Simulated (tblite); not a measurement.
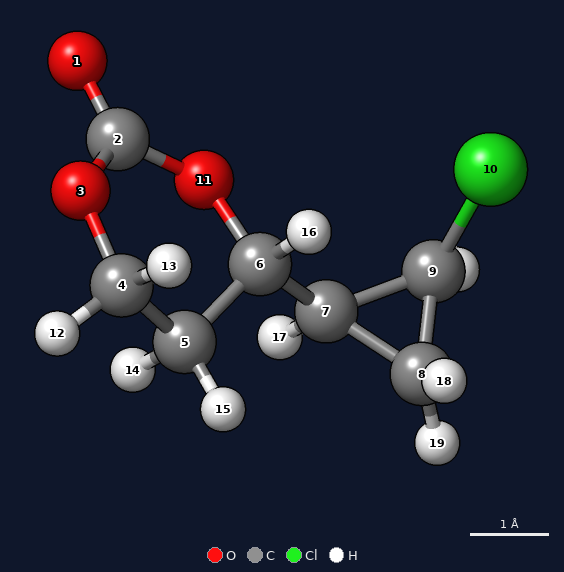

C7H9ClO3, before the relaxation. Style: ball-and-stick. Shown at a tilt.

Method: GFN2-xTB geometry optimisation, gas phase in tblite 0.8.0.

```xyz
20

O    -2.4242    2.7076    0.8045
C    -1.9763    1.6110    0.5408
O    -2.7602    0.5059    0.4535
C    -2.2968   -0.7854    0.0808
C    -0.9949   -0.7335   -0.6530
C    -0.0791    0.1201    0.1785
C     1.2659    0.2850   -0.4831
C     2.3337   -0.7760   -0.3383
C     2.5278    0.5608    0.3004
Cl    2.5390    0.6629    2.0416
O    -0.6463    1.4235    0.3236
H    -3.0692   -1.2701   -0.5269
H    -2.2098   -1.3807    1.0186
H    -1.1532   -0.2594   -1.6395
H    -0.5916   -1.7255   -0.8292
H     0.0328   -0.3124    1.1943
H     1.1771    0.7814   -1.4379
H     2.1347   -1.6392    0.2985
H     2.9303   -1.0092   -1.2069
H     3.2552    1.2439   -0.1233
```

Q: Predict the outcome.

A: O1 moves most after the best rigid fit: 0.23 Å. Largest moves by element: O 0.23 Å, Cl 0.22 Å, H 0.20 Å, C 0.13 Å. Some distances before and after: C4–C5 1.495 → 1.520 Å, C2–O11 1.361 → 1.336 Å, C5–C6 1.503 → 1.525 Å, O1–C2 1.214 → 1.192 Å. Bond angles that change, for instance: O3–C2–O11 116.2° → 120.1°, O3–C4–H12 108.5° → 105.4°, C2–O3–C4 124.6° → 121.5°. The energy falls by 3.47 kcal/mol in 86 geometry steps. The run took 0.84 s on 1 thread of Intel(R) Xeon(R) Platinum 8488C, with other jobs on the host.

Final geometry:

```xyz
20

O    -2.3973    2.6917    0.5767
C    -1.9679    1.5878    0.4405
O    -2.8074    0.5593    0.2695
C    -2.3303   -0.7717    0.1197
C    -0.9845   -0.7858   -0.5874
C    -0.0505    0.0979    0.2333
C     1.2699    0.3425   -0.4621
C     2.3266   -0.7260   -0.4576
C     2.5351    0.5318    0.3228
Cl    2.4971    0.4513    2.0738
O    -0.6481    1.3807    0.4475
H    -3.1021   -1.2934   -0.4513
H    -2.2501   -1.2320    1.1128
H    -1.0898   -0.3733   -1.5930
H    -0.5927   -1.7984   -0.6556
H     0.1297   -0.3580    1.2171
H     1.1648    0.9527   -1.3508
H     2.1230   -1.6262    0.1018
H     2.9141   -0.8847   -1.3485
H     3.2553    1.2646   -0.0122
```

The end point in the same view:

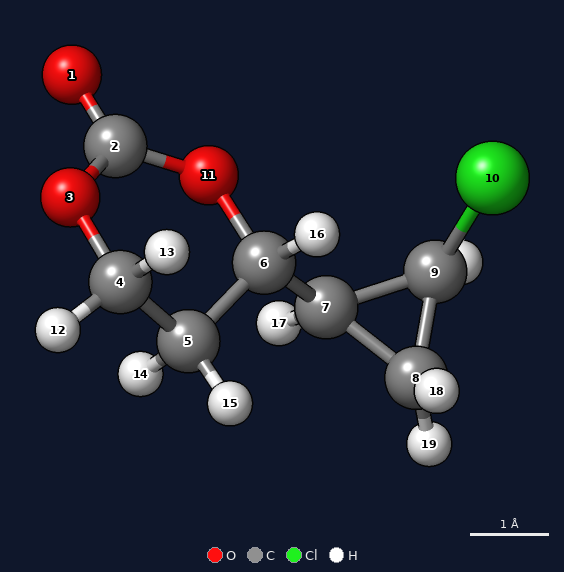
